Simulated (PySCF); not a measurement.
# RuH₃: doublet, from a T-shaped start

Aim: relax RuH₃ as a doublet from a hand-made T-shaped geometry, check by its vibrations whether the end is a minimum, and collect its spectrum and constants.

The runs use PySCF 2.14.0; PBE0, basis Ru def2-TZVP with ECP28, H def2-TZVP, scalar-relativistic core potentials, no spin–orbit coupling, density fitting.

## Step 1: Starting geometry

4 atoms, charge 0, spin multiplicity 2.

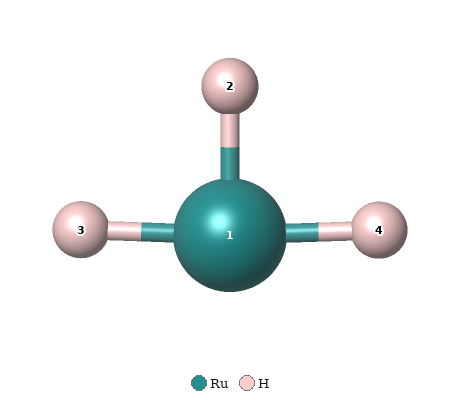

Start geometry, drawn with ruthenium teal, hydrogen pink; atoms are numbered from 1 in the order of the file.

Z-matrix (Å, degrees; charge 0 multiplicity 2):
```
Ru
H  1 1.5700
H  1 1.5700 2 88.00
H  1 1.5700 2 88.00 3 180.00
```

## Step 2: T-shaped start, doublet: relaxation

One driver script runs all steps and calls PySCF; scf.py shows how it sets up the SCF of each step. The optimiser is the driver's own. Before each start the driver seeks the lowest SCF state from one or more starting densities and follows internal instabilities, so scf.py alone need not reach the same state.

The program finds C2v symmetry in the start, which this walk keeps. Threshold on the gradient: 0.0003 Eh/bohr, with a further test on the energy change.

scf.py reads:

```python
from pyscf import gto, scf, dft
mol = gto.M(atom='''
Ru     0.000000     0.000000    -0.016132
H      0.000000     0.000000     1.553868
H      1.569000    -0.000000     0.038668
H     -1.569000     0.000000     0.038668''',
    basis={'Ru': 'def2-TZVP', 'H': 'def2-TZVP'},
    ecp={'Ru': 'def2-TZVP'},
    charge=0, spin=1)
mf = dft.UKS(mol, xc='PBE0')
mf.grids.atom_grid = (50, 194)
aux = {'Ru': 'def2-universal-JKFIT', 'H': 'def2-universal-JKFIT'}
mf = mf.density_fit(auxbasis=aux)
mf.kernel()
```

The optimiser's trace:

```
step  energy (Eh)  change (kJ/mol)  largest symmetric gradient (Eh/bohr)
   0   -96.509604             0.00                               0.04786
   1   -96.528182           -48.78                               0.04692
   2   -96.533984           -64.01                               0.03869
   3   -96.541479           -83.69                               0.01918
   4   -96.542949           -87.55                               0.01166
   5   -96.544066           -90.48                               0.01147
   6   -96.545777           -94.97                               0.00798
   7   -96.545947           -95.42                               0.00190
   8   -96.545953           -95.44                               0.00038
   9   -96.545954           -95.44                               0.00008
```

The walk needed 5.5 s of wall time on 4 threads, shared host.

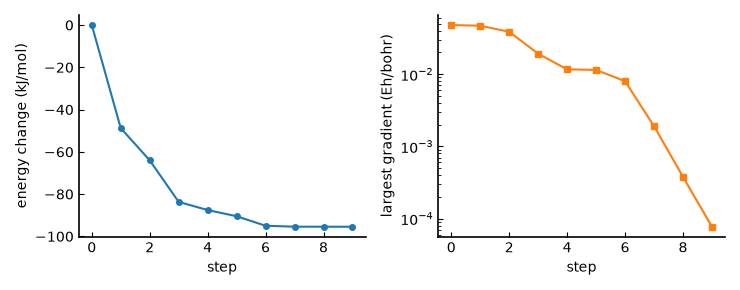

Energy and largest gradient along the walk.

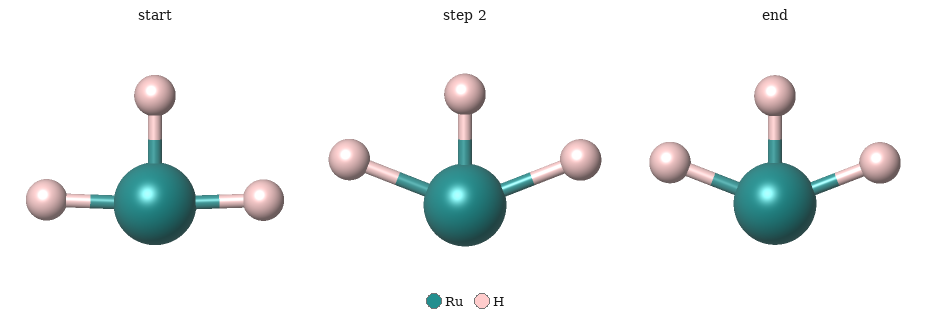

Start and end of the relaxation, with a step between.

After 9 steps and 95.4 kJ/mol it ends at C2v: Ru–H 1.560 Å, Ru–H 1.631 Å (×2); H–Ru–H 68.8° (×2), H–Ru–H 137.5°.

## Step 3: Hessian and properties

On the finer grid the gradient is checked again; gradients at displacements of ±0.01 bohr then give force constants and infrared intensities.

Edit scf.py of step 2 so:

```diff
@@ -3,4 +3,4 @@
-Ru     0.000000     0.000000    -0.016132
-H      0.000000     0.000000     1.553868
-H      1.569000    -0.000000     0.038668
-H     -1.569000     0.000000     0.038668''',
+Ru    -0.000000    -0.000000    -0.026336
+H      0.000000     0.000000     1.533747
+H      1.519705    -0.000000     0.564560
+H     -1.519705     0.000000     0.564560''',
@@ -11 +11 @@
-mf.grids.atom_grid = (50, 194)
+mf.grids.atom_grid = (75, 302)
```

The driver hands on the density of the step before, so the log starts near convergence.

SCF at the final geometry:

```text
init E= -96.5459737628527
[... the frontier-level lines of each cycle are left out ...]
cycle= 1 E= -96.5459737628531  delta_E= -3.98e-13  |g|= 2.12e-06  |ddm|= 2.4e-06
Extra cycle  E= -96.5459737628491  delta_E= 4.01e-12  |g|= 3.87e-06  |ddm|= 3.73e-06
converged SCF energy = -96.5459737628491  <S^2> = 1.7682765  2S+1 = 2.8413211
```

The whole step took 11 s.

Geometry: C2v; Ru–H 1.560 Å, Ru–H 1.631 Å (×2); H–Ru–H 68.8° (×2), H–Ru–H 137.5°.

Modes, for the most abundant isotopes:

```tsv
symmetry	ω (cm⁻¹)	IR (km/mol)	μ (u)
b1	190	26.3	1.01
b2	518	18.6	1.01
a1	865	4.4	1.02
b2	1778	61.2	1.02
a1	1933	13.8	1.01
a1	2189	14.8	1.02
```

Every mode is real; the point is a minimum.

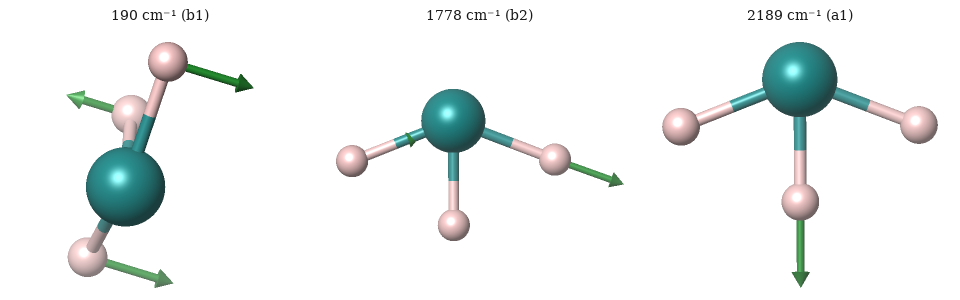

Displacements of 3 of the modes, as arrows (one member where a mode is degenerate).

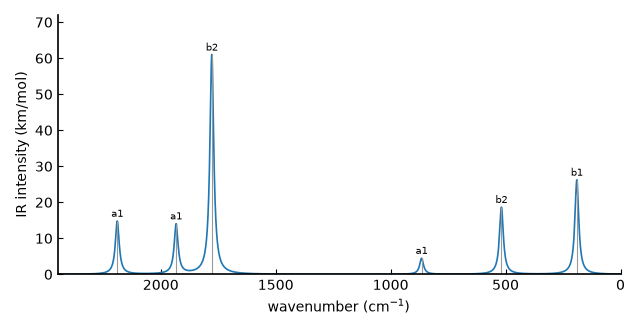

The harmonic infrared spectrum (widths in cm⁻¹). Lines are broadened to a width of 20 cm⁻¹ (Lorentzian).

Properties at this point:

```
Dipole moment                                                   : 2.09 D
Highest occupied level                                          : -5.53 eV
Lowest empty level                                              : -3.19 eV
Rotational constants                                            : 5.466, 3.621, 2.178 cm⁻¹
Zero-point energy                                               : 44.7 kJ/mol
Principal polarisabilities                                      : 31.0, 34.3, 62.1 bohr³
Atomisation energy without zero-point energy                    : 652 kJ/mol
Principal traceless quadrupole moments about the centre of mass : -6.28, 2.51, 3.77 D Å
Entropy at 298.15 K and 1 bar (electronic part: spin only)      : 247.6 J/(mol K)
Heat capacity Cp at 298.15 K                                    : 48.6 J/(mol K)
Enthalpy at 298.15 K above 0 K                                  : 12.15 kJ/mol
Rotational symmetry number                                      : 2
Spin squared ⟨S²⟩                                               : 1.768
```

Populations by atom (charges in e):

```
atom  Mulliken  Löwdin  polar tensor  spin (Mulliken)  Mayer order to Ru1
 Ru1     -0.02   -0.02          0.33             1.56                   –
  H2      0.08    0.06         -0.07            -0.04                0.93
H3,4     -0.03   -0.02         -0.13            -0.26                0.88
```

Outer orbital energies (eV). α occupied: -52.91, -51.51, -10.93, -9.58, -8.79, -8.68, -7.65, -7.34; empty: -2.77, -1.96, -0.59, 1.88. β occupied: -51.38, -51.12, -50.33, -10.87, -9.50, -9.19, -6.70, -5.53; empty: -3.19, -2.84, -1.88, -0.09.

Mulliken populations on Ru1 (outside its core potential): s 2.67, p 6.41, d 6.94, f 0.00.

## Step 4: Outcome

| quantity | value |
| --- | --- |
| minimum | broken-symmetry (Ms = 1/2), C2v |
| geometry | Ru–H 1.560 Å, Ru–H 1.631 Å (×2); H–Ru–H 68.8° (×2), H–Ru–H 137.5° |
| wavenumbers (cm⁻¹) | 190 (b1), 518 (b2), 865 (a1), 1778 (b2), 1933 (a1), 2189 (a1) |
| dipole moment | 2.09 D |
| highest occupied, lowest empty level (either spin) | -5.53, -3.19 eV |
| polar-tensor charge of Ru1 | +0.33 e |
| zero-point energy | 44.7 kJ/mol |
| entropy at 298.15 K | 247.6 J/(mol K) |
| atomisation energy (no zero-point energy) | 652 kJ/mol |
| ⟨S²⟩ | 1.768 |

**Reading.** The T-shaped start keeps its C2v symmetry and ends in a minimum. The determinant is spin-contaminated (⟨S²⟩ = 1.77 against 0.75), so it is no pure spin state. The strongest infrared band lies at 1778 cm⁻¹ (b2, stretch). Only this shape and spin were tried, so other structures or states may lie lower. The determinant is spin-contaminated (⟨S²⟩ = 1.77, pure value 0.75). One determinant may miss the lowest occupation of an open d or f shell.

The search up to here took 22 s.
